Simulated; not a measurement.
Ge (Fd-3m, No. 227): the geometry given to an electronic-structure calculation, possibly off equilibrium.

```cif
data_structure
_symmetry_space_group_name_H-M 'P 1'
_symmetry_Int_Tables_number 1
_cell_length_a 5.7596
_cell_length_b 5.7596
_cell_length_c 5.7596
_cell_angle_alpha 90.000
_cell_angle_beta 90.000
_cell_angle_gamma 90.000
_cell_volume 191.06
loop_
_atom_site_label
_atom_site_type_symbol
_atom_site_fract_x
_atom_site_fract_y
_atom_site_fract_z
_atom_site_occupancy
Ge1 Ge 0.50000 0.00000 0.50000 1
Ge2 Ge 0.25000 0.25000 0.25000 1
Ge3 Ge 0.50000 0.50000 0.00000 1
Ge4 Ge 0.25000 0.75000 0.75000 1
Ge5 Ge 0.00000 0.00000 0.00000 1
Ge6 Ge 0.75000 0.25000 0.75000 1
Ge7 Ge 0.00000 0.50000 0.50000 1
Ge8 Ge 0.75000 0.75000 0.25000 1
```

What will a dark-field STEM-like image along [001] show? Simulated incoherent Z contrast: every atom adds Z^1.7 spread by a probe of 1.30 Å full width; channelling and multiple scattering are left out. Shot noise was added.

Answer. The columns repeat on a square net with a repeat of 2.04 Å (plane group p4mm). All columns are alike (Ge). The shortest distance between visible columns is 2.04 Å in projection. Along the beam the structure repeats every 5.76 Å (by the cell; the image doesn't show it).

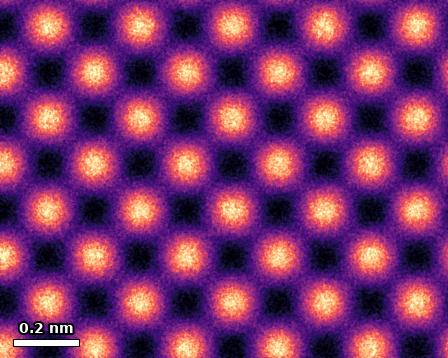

The simulated image.

Time and hardware: a run of the calculation behind this (2 atoms in its input, 3 SCF iterations) took 35 s of wall time on 4 threads (processor not recorded). The program was a development build.
